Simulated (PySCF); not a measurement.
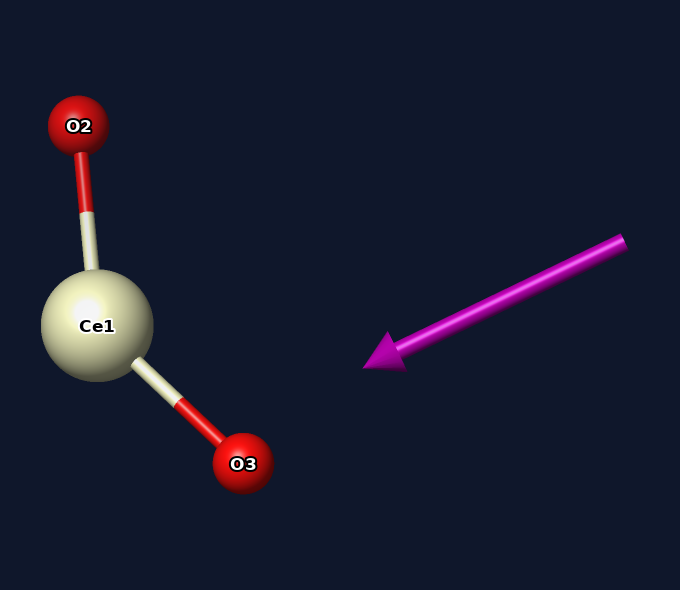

The arrow beside the molecule shows the direction of the dipole moment, from the negative to the positive end (its length means nothing). Charge 0, singlet. Computed geometry: B3LYP/def2-TZVP with core potentials optimisation. Properties computed with RKS-based B3LYP, Ce def2-TZVP with ECP28, O def2-TZVP; scalar-relativistic core potentials; density fitting (PySCF 2.14.0).

Question: Estimate the dipole moment.

Answer: 3.97 D; it points from the side of O2, O3 to the side of Ce1 (the outermost atoms at the two ends).

The search tried a few shapes and spins; others may lie lower.

Timing: the PySCF run behind this (3 atoms in its input) took 70 s on 4 threads of Arm Neoverse V1. The host was shared, so the time is rough.
